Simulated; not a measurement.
# ZrBrO$_{2}$: what the fields show

```cif
data_structure
_symmetry_space_group_name_H-M 'P 1'
_symmetry_Int_Tables_number 1
_cell_length_a 3.6314
_cell_length_b 22.2732
_cell_length_c 4.1412
_cell_angle_alpha 90.000
_cell_angle_beta 90.000
_cell_angle_gamma 90.000
_cell_volume 334.95
loop_
_atom_site_label
_atom_site_type_symbol
_atom_site_fract_x
_atom_site_fract_y
_atom_site_fract_z
_atom_site_occupancy
Br1 Br 0.00000 0.24769 0.75000 1
Br2 Br 0.50000 0.74769 0.75000 1
Br3 Br 0.00000 0.75231 0.25000 1
Br4 Br 0.50000 0.25231 0.25000 1
O1 O 0.00000 0.03513 0.75000 1
O2 O 0.50000 0.53513 0.75000 1
O3 O 0.00000 0.96487 0.25000 1
O4 O 0.50000 0.46487 0.25000 1
Zr1 Zr 0.00000 0.94241 0.75000 1
Zr2 Zr 0.50000 0.44241 0.75000 1
Zr3 Zr 0.00000 0.05759 0.25000 1
Zr4 Zr 0.50000 0.55759 0.25000 1
O5 O 0.00000 0.40643 0.75000 1
O6 O 0.50000 0.90643 0.75000 1
O7 O 0.00000 0.59357 0.25000 1
O8 O 0.50000 0.09357 0.25000 1
```

Space group Cmcm; built by placing these elements on a known structure type.

All numbers below come from DFT, PAW plane waves, r2SCAN.

The density is the valence pseudo-density of a PAW calculation; it isn't the true density close to the nuclei.

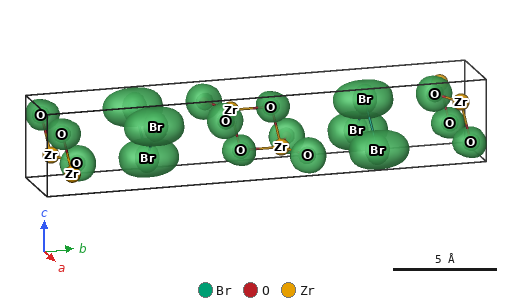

Figure 1. Isosurface of the electron localisation function at 0.75 (green), seen slightly off an axis. Core shells and regions of very low density are left out. Sticks mark near contacts.

**Where are the electrons localised?**

The ELF exceeds this value in four regions wrapped around Br (the valence shell of each) and eight regions wrapped around O (the valence shell of each), counted in one cell of 16 atoms. Regions shared between cells count once. Along the contacts the grid gives the following. Zr–O (1.98 Å): the ELF peaks at about 0.80 in the valence shell of O, 0.6 Å from its nucleus, and drops to about 0.25 between the two atoms (no shared electron pair shows on this line). Br–Br (2.76 Å): the ELF is about 0.35 at the midpoint.

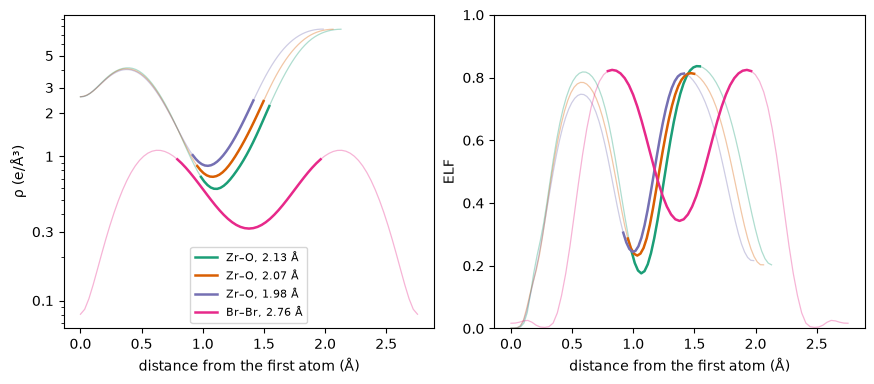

Figure 2. Valence pseudo-density and electron localisation function along straight lines between neighbouring atoms. Thin, pale parts lie inside the atomic spheres.

**Compare the contacts.**

Zr–O (2.13 Å): ρ is about 0.61 e/Å³ halfway; the ELF peaks at about 0.85 in the valence shell of O, 0.6 Å from its nucleus, and drops to about 0.20 between the two atoms; no localised pair shows between them.
Zr–O (2.07 Å): ρ is about 0.74 e/Å³ halfway; the ELF peaks at about 0.80 in the valence shell of O, 0.6 Å from its nucleus, and drops to about 0.25 between the two atoms: no localised pair shows between them.
Zr–O (1.98 Å): the density is about 0.88 e/Å³ at the midpoint; the ELF peaks at about 0.80 in the valence shell of O, 0.6 Å from its nucleus, and drops to about 0.25 between the two atoms; no shared electron pair shows on this line.
Br–Br (2.76 Å): ρ is about 0.32 e/Å³ halfway; the ELF is about 0.35 at the midpoint.

**Which way does charge flow, and how much by Bader's partition?**

Electrons move from Zr towards O. Bader charges: Br 0.00, O −1.31 and Zr +2.63 e.

**Metal or insulator at this level of theory?**

It is gapless in this calculation (a metal or semimetal).

Timing: the run behind this (8 atoms in its input) took 6.8 min of wall time on 2 threads of Arm Neoverse V1, with a peak memory of 0.87 GiB. Command: `dft run input.yaml --threads 2 --pin off --max-ram 2560MiB --backend cpu --events-out ev --progress --plain --runs-dir out`. The host was shared, and the program was a development build.
